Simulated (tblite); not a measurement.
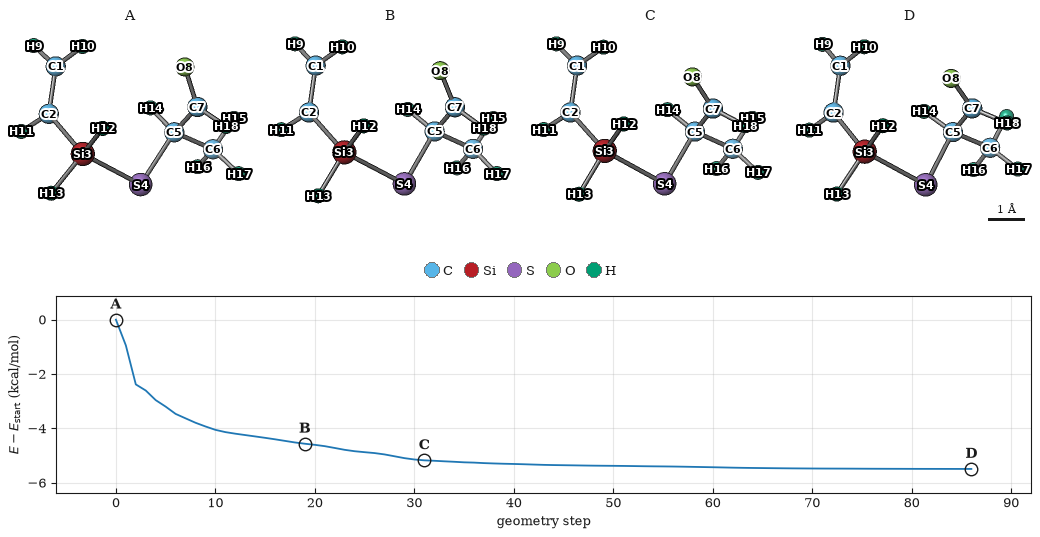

Frames of a relaxation of C$_{5}$H$_{10}$OSSi, marked on the history of the run. A ball-and-stick model, seen from a free direction.

Theory: tblite 0.8.0, GFN2-xTB geometry optimisation, gas phase. 

### Describe the path.

The largest move after the best rigid fit is that of O8, 0.58 Å. Largest moves by element: O 0.58 Å, H 0.30 Å, S 0.27 Å, C 0.16 Å, Si 0.12 Å. Among the contacts that change: C2–Si3 1.841 → 1.880 Å, C7–O8 1.233 → 1.205 Å, Si3–S4 2.156 → 2.179 Å, Si3–H13 1.478 → 1.457 Å. Among the angles between lasting bonds that change: S4–C5–C7 110.3° → 97.8°, S4–Si3–H13 108.4° → 100.4°, C6–C5–C7 109.4° → 115.2°. Over 86 geometry steps the energy falls by 5.49 kcal/mol. Cost: 1.2 s on 1 thread of Arm Neoverse N1 (shared host). From step 0 to 19: H13 moves most (0.22 Å), energy −4.56 kcal/mol. From step 19 to 31: O8 moves most (0.30 Å), energy −0.61 kcal/mol. From step 31 to 86: H9 moves most (0.20 Å), energy −0.32 kcal/mol.

```
step  E − E(0), kcal/mol
   0                0.00
   1               -0.95
   2               -2.38
   3               -2.61
   4               -2.96
   5               -3.20
   6               -3.47
   7               -3.63
   8               -3.79
   9               -3.93
  10               -4.05
  14               -4.29
  18               -4.52
  22               -4.72
  26               -4.91
  30               -5.14
  34               -5.23
  38               -5.29
  42               -5.33
  46               -5.36
  50               -5.37
  54               -5.39
  58               -5.41
  62               -5.44
  66               -5.46
  70               -5.47
  74               -5.48
  78               -5.48
  82               -5.49
  86               -5.49
```
